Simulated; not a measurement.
**C$_{3}$H$_{4}$O$_{2}$: geometry relaxation**

System: C$_{3}$H$_{4}$O$_{2}$, SMILES C=COC=O.
Method: RKS PBE0-D4/def2-SVP.

It belongs to a series of runs on one base structure; here: end point B relaxed.

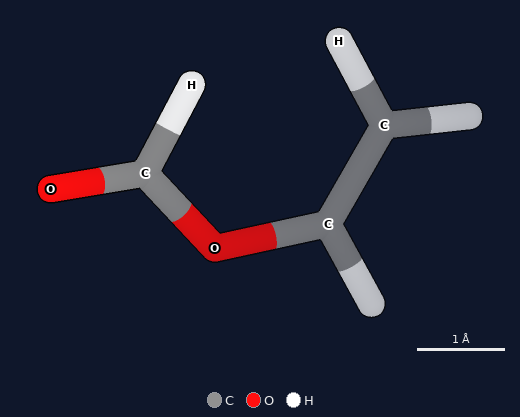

Fig. 1: The starting structure (stick view, seen at a tilt). Bond lengths as drawn: C–C 1.32 Å, C–H 1.05 to 1.17 Å and C–O 1.25 to 1.41 Å.

Input:
```yaml
crystal:
  periodic: [false, false, false]
  atoms:
    - { symbol: C, position_ang: [0.548, -0.6741, -1.1609] }
    - { symbol: C, position_ang: [0.5856, -0.7632, 0.1534] }
    - { symbol: O, position_ang: [-0.0587, 0.0025, 1.1466] }
    - { symbol: C, position_ang: [-0.7861, 1.0659, 0.9192] }
    - { symbol: O, position_ang: [-1.23886, 1.90979, 1.7211] }
    - { symbol: H, position_ang: [-0.101, 0.1495, -1.6559] }
    - { symbol: H, position_ang: [1.0699, -1.3028, -1.8212] }
    - { symbol: H, position_ang: [1.2316, -1.5103, 0.6203] }
    - { symbol: H, position_ang: [-0.80022, 1.26145, -0.23066] }
basis:
  gaussian: { orbitals: def2-SVP }
hamiltonian:
  xc: pbe0
  dispersion: d4
relax:
  f_tol: 0.015
  max_steps: 40
```

Command:
```bash
dft run input.yaml --threads 1 --pin off --max-ram 2048MiB --backend cpu --events-out ev --progress --plain --runs-dir out
```

The program's output:
```
The last accepted step is kept in [file] (removed where the run ends without a failure and the disk answers)
Engine: dft, aarch64-unknown-linux-gnu
Functional definition: PBE0
  parameter a = 0.25
  parameter kappa = 0.804
  parameter beta = 0.06672455060314922
  exchange = (1 - a)*pbe_x(kappa = kappa, mu = beta*pi^2/3) + a*exact_x
  correlation = pbe_c(beta = beta)
1002 factors; integrals over basis functions are off by at most 3.2e-4 eV
mean field evaluation 1: about -7249.5398 eV, gradient 5.1e1 eV
mean field evaluation 2: about -7239.8227 eV, gradient 8.8e1 eV
mean field evaluation 4: about -7254.9321 eV, gradient 4.0e0 eV
mean field evaluation 8: about -7255.0081 eV, gradient 3.8e-1 eV
mean field evaluation 16: about -7255.0085 eV, gradient 1.2e-5 eV
mean field -7255.00847411 eV, -266.6166438022 hartree, gradient 1.2e-5 eV, S^2 0.000000; 0 other end points of the search recorded, 0 dependent functions left out
the calculation of the forces begins
reference -7255.00849403 eV, -266.6166445344 hartree; 19, 19 occupied and 71, 71 virtual orbitals, 1002 factors
relax step   1: F+E_penalty+E_count = -7255.12786658 eV  Δ(F+E_penalty+E_count) = +0.000e0 eV  max|allowed force component| = 4.648e0 eV/Å  Δτ_max = 0.0000 Å  (29 SCF iters, accepted)
these checks for a lower state are left out or cut short: starts, cluster_reference, orbital_swaps, neighbouring_geometries, increment
1002 factors; integrals over basis functions are off by at most 3.1e-4 eV
mean field -7255.14916663 eV, -266.6218141570 hartree, gradient 9.3e-6 eV, S^2 0.000000; 0 other end points of the search recorded, 0 dependent functions left out
[... from here on the field's lines of each further geometry are left out, up to the last ...]
relax step   2: F+E_penalty+E_count = -7255.26933222 eV  Δ(F+E_penalty+E_count) = -1.415e-1 eV  max|allowed force component| = 4.752e0 eV/Å  Δτ_max = 0.1956 Å  (37 SCF iters, accepted)
relax step   3: F+E_penalty+E_count = -7255.53584823 eV  Δ(F+E_penalty+E_count) = -2.665e-1 eV  max|allowed force component| = 2.900e0 eV/Å  Δτ_max = 0.0697 Å  (31 SCF iters, accepted)
relax step   4: F+E_penalty+E_count = -7255.68330589 eV  Δ(F+E_penalty+E_count) = -1.475e-1 eV  max|allowed force component| = 4.888e-1 eV/Å  Δτ_max = 0.0770 Å  (31 SCF iters, accepted)
relax step   5: F+E_penalty+E_count = -7255.69911258 eV  Δ(F+E_penalty+E_count) = -1.581e-2 eV  max|allowed force component| = 4.963e-1 eV/Å  Δτ_max = 0.0986 Å  (31 SCF iters, accepted)
relax step   6: F+E_penalty+E_count = -7255.70576034 eV  Δ(F+E_penalty+E_count) = -6.648e-3 eV  max|allowed force component| = 4.283e-1 eV/Å  Δτ_max = 0.0678 Å  (31 SCF iters, accepted)
relax step   7: F+E_penalty+E_count = -7255.72691691 eV  Δ(F+E_penalty+E_count) = -2.116e-2 eV  max|allowed force component| = 3.794e-1 eV/Å  Δτ_max = 0.1113 Å  (30 SCF iters, accepted)
relax step   8: F+E_penalty+E_count = -7255.73401583 eV  Δ(F+E_penalty+E_count) = -7.099e-3 eV  max|allowed force component| = 4.657e-1 eV/Å  Δτ_max = 0.1993 Å  (32 SCF iters, accepted)
relax step   9: F+E_penalty+E_count = -7255.75201632 eV  Δ(F+E_penalty+E_count) = -1.800e-2 eV  max|allowed force component| = 2.621e-1 eV/Å  Δτ_max = 0.0251 Å  (34 SCF iters, accepted)
relax step  10: F+E_penalty+E_count = -7255.75572995 eV  Δ(F+E_penalty+E_count) = -3.714e-3 eV  max|allowed force component| = 8.893e-1 eV/Å  Δτ_max = 0.1976 Å  (31 SCF iters, accepted)
relax step  11: F+E_penalty+E_count = -7255.78212601 eV  Δ(F+E_penalty+E_count) = -2.640e-2 eV  max|allowed force component| = 1.998e-1 eV/Å  Δτ_max = 0.1067 Å  (30 SCF iters, accepted)
relax step  12: F+E_penalty+E_count = -7255.78377023 eV  Δ(F+E_penalty+E_count) = -1.644e-3 eV  max|allowed force component| = 7.180e-2 eV/Å  Δτ_max = 0.0145 Å  (33 SCF iters, accepted)
relax step  13: F+E_penalty+E_count = -7255.78403119 eV  Δ(F+E_penalty+E_count) = -2.610e-4 eV  max|allowed force component| = 4.382e-2 eV/Å  Δτ_max = 0.0132 Å  (34 SCF iters, accepted)
relax step  14: F+E_penalty+E_count = -7255.78415693 eV  Δ(F+E_penalty+E_count) = -1.257e-4 eV  max|allowed force component| = 1.571e-2 eV/Å  Δτ_max = 0.0031 Å  (25 SCF iters, accepted)
relax step  15: F+E_penalty+E_count = -7255.78417614 eV  Δ(F+E_penalty+E_count) = -1.921e-5 eV  max|allowed force component| = 2.281e-2 eV/Å  Δτ_max = 0.0029 Å  (26 SCF iters, accepted)
the calculation of the forces begins
reference -7255.66253944 eV, -266.6406802595 hartree; 19, 19 occupied and 71, 71 virtual orbitals, 1002 factors
relax step  16: F+E_penalty+E_count = -7255.78418920 eV  Δ(F+E_penalty+E_count) = -1.306e-5 eV  max|allowed force component| = 9.193e-3 eV/Å  Δτ_max = 0.0014 Å  (22 SCF iters, accepted)
1002 factors; integrals over basis functions are off by at most 2.4e-4 eV
mean field evaluation 128: about -7255.6622 eV, gradient 3.8e-1 eV
```

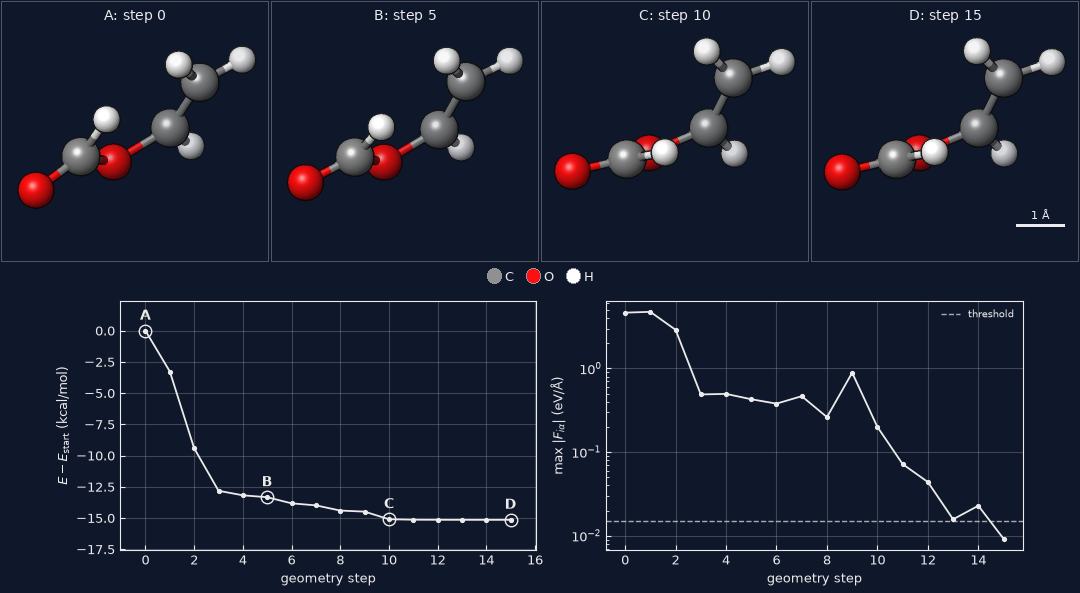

Fig. 2: Frames of the relaxation (ball-and-stick view, seen at a tilt) above the curves, on which the letters mark them (the first geometry is step 0 here and step 1 in the log).

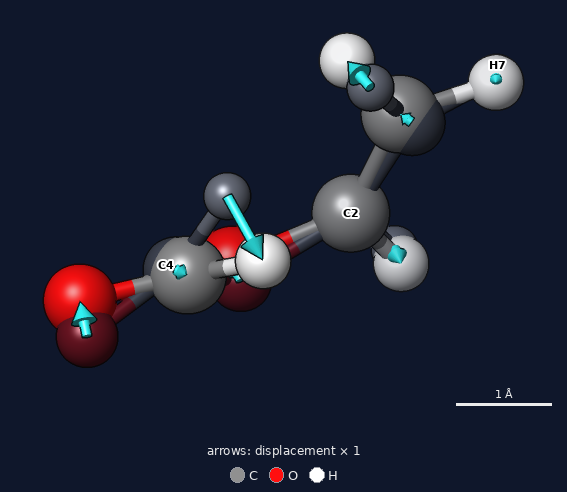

Fig. 3: Start (faint) and end (solid) with the displacements as teal arrows, at true length (ball-and-stick view, seen at a tilt). The two geometries are laid on each other by the best rigid fit. The atom that moves furthest after the best rigid fit is H9 (0.80 Å). Largest moves by element: H 0.80 Å, O 0.41 Å, C 0.16 Å. Among the contacts that change: C1–H6 1.160 → 1.092 Å, C4–O5 1.249 → 1.187 Å, C4–H9 1.166 → 1.114 Å, O3–C4 1.308 → 1.353 Å. Among the angles that change: O3–C4–O5 129.7° → 122.3°, C2–C1–H7 124.9° → 119.3°, C1–C2–O3 130.8° → 125.3°. Over 15 geometry steps the energy falls by 15.1 kcal/mol. Largest force component: 4.6 eV/Å at the start, 0.0092 eV/Å at the end. (Atoms are counted from 1 in the order of the input.)

```
mean field -7255.66251919 eV, -266.6406795156 hartree, gradient 7.1e-5 eV, S^2 0.000000; 1 other end points of the search recorded, 0 dependent functions left out
the calculation of the forces begins
reference -7255.66253944 eV, -266.6406802595 hartree; 19, 19 occupied and 71, 71 virtual orbitals, 1002 factors
Total energy: -7255.78420944 eV, -266.6451515497 hartree
Atom 0 at     0.392460    -0.693915    -1.158332 Å, force    -0.002924     0.000790    -0.004426 eV/Å
Atom 1 at     0.574075    -0.737595     0.160175 Å, force     0.003709     0.000706     0.002286 eV/Å
Atom 2 at    -0.217781    -0.123477     1.086952 Å, force    -0.004740    -0.002379     0.002612 eV/Å
Atom 3 at    -0.668818     1.132685     0.862169 Å, force    -0.007319     0.006002     0.004631 eV/Å
Atom 4 at    -1.503101     1.638666     1.538588 Å, force     0.009193    -0.005607    -0.004768 eV/Å
Atom 5 at    -0.446331    -0.169174    -1.621538 Å, force    -0.000984     0.001511    -0.000517 eV/Å
Atom 6 at     1.090537    -1.219450    -1.811122 Å, force     0.002160    -0.002672    -0.000594 eV/Å
Atom 7 at     1.380249    -1.305296     0.632794 Å, force     0.000471     0.001607     0.001370 eV/Å
Atom 8 at    -0.151069     1.616297     0.002254 Å, force     0.000434     0.000042    -0.000593 eV/Å
Dipole moment:     0.475110    -0.216615    -0.495690 e Å
```

Trajectory as extended XYZ (Å, eV, eV/Å), 16 frames, from step=1 to step=16:
```
9
Properties=species:S:1:pos:R:3:forces:R:3 step=1 energy=-7255.12787
C     0.5480   -0.6741   -1.1609   -2.6823   3.2744  -0.5037
C     0.5856   -0.7632    0.1534    0.0670   0.0601   1.1931
O    -0.0587    0.0025    1.1466    0.8289  -1.4995   0.6811
C    -0.7861    1.0659    0.9192   -1.1180   4.6482  -0.8622
O    -1.2389    1.9098    1.7211    1.6418  -3.9335  -2.2428
H    -0.1010    0.1495   -1.6559    1.0975  -1.4899   0.6129
H     1.0699   -1.3028   -1.8212    0.9522  -1.0966  -0.6953
H     1.2316   -1.5103    0.6203   -0.2108   0.0656   0.3661
H    -0.8002    1.2614   -0.2307   -0.5764  -0.0289   1.4508
9
Properties=species:S:1:pos:R:3:forces:R:3 step=2 energy=-7255.26933
C     0.5416   -0.6398   -1.1565   -1.0830   1.0483  -0.3239
C     0.5962   -0.7518    0.1645    0.0953  -0.1390   0.5663
O    -0.0439   -0.0009    1.1401    1.0038  -0.0371   0.0024
C    -0.6251    1.1705    0.8818   -4.7518   0.7711   0.4166
O    -1.2857    1.7960    1.7203    2.8630  -1.5143  -1.9790
H    -0.1091    0.1114   -1.6509    0.4728  -0.3790   0.1722
H     1.0802   -1.3022   -1.8185    0.2915  -0.3416   0.0105
H     1.1831   -1.5392    0.6477   -0.0217   0.1311   0.0598
H    -0.8872    1.2947   -0.2366    1.1302   0.4605   1.0751
9
Properties=species:S:1:pos:R:3:forces:R:3 step=3 energy=-7255.53585
C     0.5167   -0.6217   -1.1434   -0.6892   0.7162  -0.2316
C     0.6073   -0.7488    0.1752   -0.0547  -0.0324   0.4313
O    -0.0104    0.0111    1.1532    0.7831  -0.2461  -0.0560
C    -0.6649    1.1322    0.8566   -2.8999   0.6955   0.0946
O    -1.2893    1.7709    1.6807    1.6760  -0.9090  -1.1738
H    -0.1168    0.1562   -1.6084    0.3988  -0.4294   0.0236
H     1.0367   -1.3011   -1.8085    0.1864  -0.1909  -0.0215
H     1.1948   -1.5401    0.6487   -0.0073   0.0902   0.0359
H    -0.8239    1.2800   -0.2621    0.6068   0.3059   0.8975
9
Properties=species:S:1:pos:R:3:forces:R:3 step=4 energy=-7255.68331
C     0.4946   -0.6165   -1.1445   -0.1438   0.1289   0.0305
C     0.6082   -0.7434    0.1763   -0.1442   0.1567   0.2263
O     0.0213    0.0296    1.1564    0.2316  -0.4271  -0.2448
C    -0.7304    1.0944    0.8425   -0.1521   0.4641  -0.3114
O    -1.2816    1.7440    1.6740    0.0298  -0.0910  -0.0536
H    -0.1203    0.1591   -1.6119    0.1652  -0.2152  -0.1197
H     1.0236   -1.3153   -1.7918    0.0171  -0.0140   0.0014
H     1.2017   -1.5285    0.6496    0.0340   0.0250  -0.0175
H    -0.7667    1.3153   -0.2585   -0.0377  -0.0276   0.4888
9
Properties=species:S:1:pos:R:3:forces:R:3 step=5 energy=-7255.69911
C     0.4830   -0.6290   -1.1413   -0.0310  -0.0121  -0.3734
C     0.6015   -0.7361    0.1777    0.0712  -0.1880  -0.1915
O    -0.0270   -0.0067    1.1329   -0.1176   0.2618   0.4963
C    -0.7325    1.1099    0.8494    0.0856  -0.0051  -0.1037
O    -1.3061    1.7248    1.6886   -0.0016  -0.0721   0.0446
H    -0.1286    0.1192   -1.6493   -0.0495  -0.1227  -0.0018
H     1.0148   -1.3380   -1.7760    0.1306   0.0449   0.0271
H     1.2487   -1.4888    0.6357   -0.0795   0.0097   0.0621
H    -0.7035    1.3835   -0.2257   -0.0082   0.0837   0.0403
9
Properties=species:S:1:pos:R:3:forces:R:3 step=6 energy=-7255.70576
C     0.4664   -0.6250   -1.1514   -0.0676   0.0022  -0.0415
C     0.5866   -0.7238    0.1738    0.2307  -0.3830  -0.1889
O    -0.0428   -0.0191    1.1521    0.0386  -0.0672   0.2397
C    -0.7160    1.1031    0.8608   -0.0554   0.2071  -0.3239
O    -1.3212    1.7205    1.6704   -0.1860   0.0924   0.4283
H    -0.1772    0.0884   -1.6782    0.0704  -0.1885   0.0782
H     1.0445   -1.3256   -1.7593    0.0069   0.1213   0.0124
H     1.2500   -1.4703    0.6266   -0.0979   0.0992  -0.0292
H    -0.6401    1.3906   -0.2027    0.0604   0.1165  -0.1752
9
Properties=species:S:1:pos:R:3:forces:R:3 step=7 energy=-7255.72692
C     0.4543   -0.6476   -1.1591    0.0231  -0.0480  -0.1005
C     0.5773   -0.7255    0.1674    0.2562  -0.3794  -0.2332
O    -0.0760   -0.0371    1.1381   -0.1952   0.1505   0.1375
C    -0.7172    1.1188    0.8672    0.0305   0.2066   0.0802
O    -1.3417    1.7054    1.6904   -0.0517  -0.1120   0.0642
H    -0.2233    0.0158   -1.7066    0.0369  -0.0917   0.1382
H     1.0839   -1.3160   -1.7565   -0.0856   0.1256   0.0605
H     1.2658   -1.4486    0.6224   -0.0816   0.1424  -0.0143
H    -0.5730    1.4735   -0.1713    0.0674   0.0060  -0.1325
9
Properties=species:S:1:pos:R:3:forces:R:3 step=8 energy=-7255.73402
C     0.4297   -0.6741   -1.1670    0.0604  -0.1146  -0.2769
C     0.5633   -0.7283    0.1599    0.3311  -0.3275  -0.1356
O    -0.1361   -0.0721    1.1214   -0.2563   0.4657  -0.2072
C    -0.7020    1.1425    0.8769   -0.0758   0.1292   0.2202
O    -1.3998    1.6655    1.6900    0.2418  -0.1588  -0.4432
H    -0.3105   -0.0868   -1.7313    0.1599  -0.1105   0.2917
H     1.1205   -1.3007   -1.7530   -0.2525   0.2253   0.1243
H     1.3072   -1.4004    0.6152   -0.1709   0.2193  -0.0376
H    -0.4221    1.5932   -0.1202   -0.0377  -0.3281   0.4644
9
Properties=species:S:1:pos:R:3:forces:R:3 step=9 energy=-7255.75202
C     0.4267   -0.6740   -1.1636    0.0337  -0.0555  -0.1737
C     0.5644   -0.7333    0.1613    0.2621  -0.1616  -0.0443
O    -0.1354   -0.0697    1.1214   -0.1173   0.1493  -0.1051
C    -0.6976    1.1385    0.8749    0.0909  -0.0471  -0.1770
O    -1.4046    1.6649    1.6687   -0.0871   0.0918   0.0344
H    -0.3097   -0.0738   -1.7099    0.0437  -0.0637   0.1817
H     1.1077   -1.2910   -1.7610   -0.1295   0.1104   0.0531
H     1.3116   -1.3947    0.6192   -0.1255   0.1251  -0.0114
H    -0.4130    1.5717   -0.1190    0.0290  -0.1486   0.2424
9
Properties=species:S:1:pos:R:3:forces:R:3 step=10 energy=-7255.75573
C     0.4097   -0.6836   -1.1644   -0.1228   0.0273   0.0217
C     0.5773   -0.7258    0.1563   -0.0515  -0.0458   0.0999
O    -0.1717   -0.0878    1.1053   -0.0379  -0.3328  -0.1939
C    -0.7068    1.1241    0.8590    0.8893   0.5168  -0.1946
O    -1.4683    1.6391    1.6058   -0.4069   0.0519   0.0102
H    -0.3911   -0.1355   -1.6692    0.0401   0.0056   0.0872
H     1.0910   -1.2646   -1.7832    0.0601  -0.0187  -0.0838
H     1.3471   -1.3455    0.6246    0.0174   0.0624   0.0125
H    -0.2369    1.6184   -0.0423   -0.3877  -0.2668   0.2408
9
Properties=species:S:1:pos:R:3:forces:R:3 step=11 energy=-7255.78213
C     0.3858   -0.6950   -1.1543    0.0966  -0.0346  -0.0443
C     0.5699   -0.7399    0.1646    0.1445  -0.0551  -0.1359
O    -0.2171   -0.1256    1.0900   -0.0135   0.0277   0.0375
C    -0.6637    1.1297    0.8577   -0.1998  -0.0015   0.1955
O    -1.5078    1.6328    1.5249    0.0200   0.0217  -0.0105
H    -0.4465   -0.1605   -1.6177   -0.0308  -0.0245   0.0033
H     1.0851   -1.2201   -1.8113   -0.0634   0.0490   0.0691
H     1.3876   -1.2987    0.6299   -0.0547  -0.0183   0.0094
H    -0.1429    1.6162    0.0081    0.1011   0.0355  -0.1241
9
Properties=species:S:1:pos:R:3:forces:R:3 step=12 energy=-7255.78377
C     0.3922   -0.6939   -1.1571   -0.0043   0.0047  -0.0062
C     0.5745   -0.7407    0.1615   -0.0090   0.0409   0.0363
O    -0.2163   -0.1230    1.0893    0.0015  -0.0141  -0.0476
C    -0.6692    1.1334    0.8598    0.0549  -0.0718   0.0064
O    -1.5033    1.6405    1.5343   -0.0314   0.0140   0.0228
H    -0.4507   -0.1709   -1.6156    0.0160   0.0048  -0.0022
H     1.0927   -1.2105   -1.8153   -0.0198  -0.0138   0.0228
H     1.3802   -1.3102    0.6346   -0.0143   0.0245  -0.0103
H    -0.1499    1.6142    0.0003    0.0063   0.0107  -0.0221
9
Properties=species:S:1:pos:R:3:forces:R:3 step=13 energy=-7255.78403
C     0.3932   -0.6916   -1.1575   -0.0123  -0.0105  -0.0049
C     0.5756   -0.7368    0.1611    0.0007  -0.0138  -0.0049
O    -0.2152   -0.1229    1.0892    0.0160   0.0183  -0.0172
C    -0.6680    1.1326    0.8622   -0.0207  -0.0051  -0.0321
O    -1.5059    1.6361    1.5360    0.0194   0.0103  -0.0005
H    -0.4456   -0.1651   -1.6200    0.0142  -0.0064   0.0071
H     1.0873   -1.2219   -1.8115   -0.0015   0.0144   0.0108
H     1.3804   -1.3078    0.6328   -0.0056   0.0087  -0.0021
H    -0.1517    1.6161   -0.0005   -0.0102  -0.0160   0.0438
9
Properties=species:S:1:pos:R:3:forces:R:3 step=14 energy=-7255.78416
C     0.3926   -0.6931   -1.1578    0.0003  -0.0030   0.0012
C     0.5747   -0.7375    0.1608    0.0044  -0.0013  -0.0046
O    -0.2150   -0.1224    1.0887   -0.0046   0.0034  -0.0095
C    -0.6693    1.1323    0.8613    0.0051  -0.0094   0.0157
O    -1.5038    1.6375    1.5377   -0.0068   0.0053   0.0033
H    -0.4444   -0.1655   -1.6210   -0.0037  -0.0007  -0.0003
H     1.0885   -1.2212   -1.8111    0.0017   0.0026   0.0038
H     1.3800   -1.3070    0.6326   -0.0006  -0.0002   0.0012
H    -0.1532    1.6156    0.0008    0.0043   0.0033  -0.0108
9
Properties=species:S:1:pos:R:3:forces:R:3 step=15 energy=-7255.78418
C     0.3925   -0.6936   -1.1581   -0.0013  -0.0013  -0.0049
C     0.5744   -0.7376    0.1604    0.0051  -0.0007   0.0003
O    -0.2167   -0.1230    1.0875   -0.0076  -0.0001   0.0012
C    -0.6691    1.1325    0.8616   -0.0111   0.0057   0.0228
O    -1.5034    1.6384    1.5382    0.0123  -0.0093  -0.0106
H    -0.4457   -0.1680   -1.6211   -0.0043   0.0030  -0.0017
H     1.0898   -1.2199   -1.8111    0.0033  -0.0023   0.0002
H     1.3802   -1.3061    0.6326    0.0002   0.0018   0.0026
H    -0.1517    1.6161    0.0019    0.0034   0.0032  -0.0099
9
Properties=species:S:1:pos:R:3:forces:R:3 step=16 energy=-7255.78419
C     0.3925   -0.6939   -1.1583   -0.0029   0.0008  -0.0044
C     0.5741   -0.7376    0.1602    0.0037   0.0007   0.0023
O    -0.2178   -0.1235    1.0870   -0.0047  -0.0024   0.0026
C    -0.6688    1.1327    0.8622   -0.0073   0.0060   0.0046
O    -1.5031    1.6387    1.5386    0.0092  -0.0056  -0.0048
H    -0.4463   -0.1692   -1.6215   -0.0010   0.0015  -0.0005
H     1.0905   -1.2194   -1.8111    0.0022  -0.0027  -0.0006
H     1.3802   -1.3053    0.6328    0.0005   0.0016   0.0014
H    -0.1511    1.6163    0.0023    0.0004   0.0000  -0.0006
```

Results in brief:

```csv
quantity,value
outcome,converged
total energy,−7255.7842 eV
mean-field energy,−7255.6625 eV
largest force (length of the vector) at the end,0.012 eV/Å
hardware,"1 thread of Arm Neoverse V1, 24 GiB of memory available, shared host"
wall time,58 s
peak memory,0.17 GiB
```
